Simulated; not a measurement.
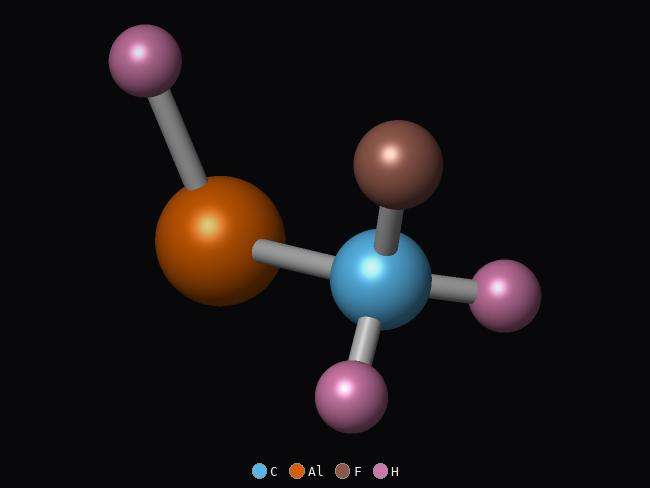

Figure made from data computed with an electronic-structure code.

A ball-and-stick model of a molecule.

State: charge −1, singlet.

What is the molecular formula?

Answer. CH₃AlF⁻, 6 atoms: 1 carbon, 3 hydrogen, 1 aluminium and 1 fluorine.

Give the symmetry (Schoenflies symbol).

Answer. Cs.

How many sets of symmetry-equivalent atoms are there?

Answer. 5: 1 C, 1 Al, 1 F, 2 H, 1 H.

Count the bonded pairs by element.

Answer. 2 C–H, 1 C–Al, 1 Al–H, 1 C–F. Sticks follow a distance rule.

Run time: the PBE0-D4/def2-TZVPD run behind this (6 atoms in its input) took 14 s on 2 threads of Arm Neoverse V2. The host was shared with other jobs. The program was a development build.
